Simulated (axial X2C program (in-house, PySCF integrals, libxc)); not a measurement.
# BrK: relativistic diatomic calculation

- system: BrK, single determinant with Ω = 0. The distance is the PBE0 minimum at charge 0.
- method: expectation values, HF and Kohn-Sham, two-component X2C with atomic mean-field Coulomb and Gaunt terms, Br dyall-cv3z, K dyall-cv3z (cores contracted) (axial X2C program (in-house, PySCF integrals, libxc))

**Input file**
```
{"zs": [35, 19], "q": 0, "bas": ["dyall-cv3z", "dyall-cv3z"], "r0": 3.1, "levels": ["PBE0", "HF", "TPSSh", "PBE", "BHandHLYP"], "nst": 3}
```

The line is the task of a batch: nuclear charges, charge, bases, the levels to run, a first guess of the distance and further settings. This report covers the levels named above. The log is that of the reference distance, started from orbitals converged before.

Hardware: 1 thread of Intel Xeon (Granite Rapids), 192 GiB of memory available, shared host.

Launched within a batch (the task file carries these settings):
```bash
python <driver script> task.json out
```

**Log**
```
two-component X2C + atomic mean field  PBE0
basis functions 200  fitting functions 942  grid points 5805
iter        total energy     max residual
   1      -3207.205489470     5.59e-05
   2      -3207.205489471     1.58e-05
   3      -3207.205489474     3.70e-06
converged
one-electron -4702.23390486  Coulomb 1497.59384219  exact exchange -31.02072911  xc functional -95.22634417  nuclear repulsion 124.78824300  atomic mean-field constant -1.10659653
```

**Expectation values by level of theory**

```tsv
quantity	PBE0	HF	TPSSh	PBE	BHandHLYP
effective field for an electron dipole moment (GV/cm)	–	–	–	–	–
field gradient at the first nucleus (a.u.)	0.274	−0.0773	0.282	0.392	0.154
field gradient at the second nucleus (a.u.)	−0.338	−0.391	−0.322	−0.318	−0.367
A∥/gI, first nucleus (MHz)	–	–	–	–	–
A∥/gI, second nucleus (MHz)	–	–	–	–	–
```

Each column comes from one determinant, in a basis with contracted cores. A dash marks a value that vanishes by symmetry, wasn't computed or didn't converge. The levels disagree widely: the field gradient at the first nucleus runs from −0.0773 to 0.392 a.u. These values aren't reliable properties of the molecule.

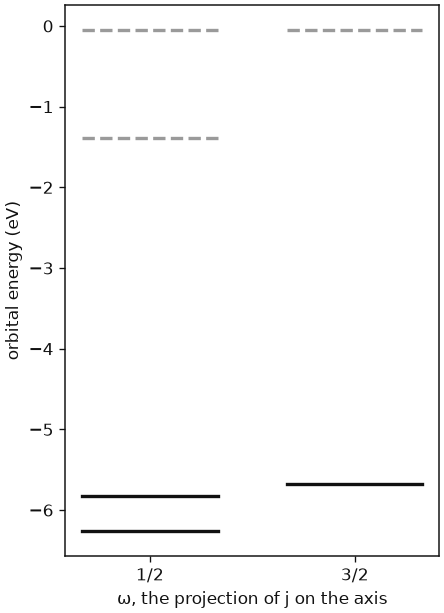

Orbital energies (PBE0) near the frontier at 2.82 Å, filled (solid) and empty (dashed); the Kramers partners at −ω are degenerate and not drawn. The highest filled spinor (3/2; 93 % Br p, 4 % K d) lies at −5.67 eV, the lowest empty one (1/2; 79 % K s, 19 % K p) at −1.39 eV.

**Key numbers**

- outcome: converged; the levels of theory disagree widely
- wall time: 2.1 s
- peak memory: 0.45 GiB
